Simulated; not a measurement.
**Single-point calculation, with input and output: BH3S**

BH3S, computed with LC-wPBE/aug-cc-pVDZ, RKS.

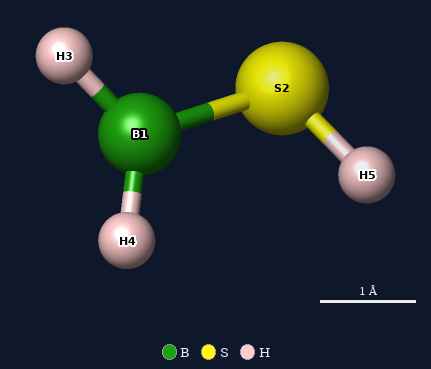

**Figure 1.** The structure as given in the input (ball-and-stick view, seen at a tilt; atoms are numbered from 1 in the order of the input).

**The input**
```yaml
basis:
  gaussian:
    orbitals: aug-cc-pVDZ
crystal:
  periodic: [false, false, false]
  atoms:
    - {symbol: B, position_ang: [0.139870, 0.521570, -1.351100]}
    - {symbol: S, position_ang: [-1.002500, -0.084680, -0.063310]}
    - {symbol: H, position_ang: [0.916000, -0.234380, -1.772180]}
    - {symbol: H, position_ang: [-0.000900, 1.604680, -1.746370]}
    - {symbol: H, position_ang: [-1.307690, 1.056810, 0.585020]}
hamiltonian:
  xc: {name: LC-wPBE}
```

Machine: 1 thread of Intel Xeon @ 2.70GHz, 189 GiB of memory available, shared host.

Launched with:
```bash
dft run input.yaml --threads 1 --pin off --max-ram 2610MiB --events-out events.jsonl --progress --plain --runs-dir runs
```

**The program's output**
```
Functional definition: LC-wPBE
  name "LC-wPBE"
  parameter omega = 0.4/bohr
  exchange = pbe_x_sr(omega) + exact_x_lr(omega)
  correlation = pbe_c
733 factors; their error is unknown
389 factors; integrals over basis functions are off by at most 8.9e-6 eV
mean field evaluation 1: about -11556.4312 eV, gradient 1.2e1 eV
mean field evaluation 2: about -11556.9147 eV, gradient 4.4e0 eV
mean field evaluation 4: about -11556.9854 eV, gradient 2.1e-1 eV
mean field evaluation 8: about -11556.9666 eV, gradient 3.0e-2 eV
mean field evaluation 16: about -11556.9666 eV, gradient 1.5e-5 eV
mean field -11556.96660789 eV, -424.7106892467 hartree, gradient 1.5e-5 eV, S^2 0.000000; 0 other end points of the search recorded, 0 dependent functions left out
reference -11556.96660790 eV, -424.7106892470 hartree; 12, 12 occupied and 65, 65 virtual orbitals, 733 factors
Total energy: -11556.96660790 eV, -424.7106892470 hartree
```

**Results in brief**

```csv
quantity,value
outcome,converged
total energy,−424.710689 hartree
basis functions,77
SCF solution under orbital rotations,stable
wall time,1.3 s
peak memory,0.12 GiB
```
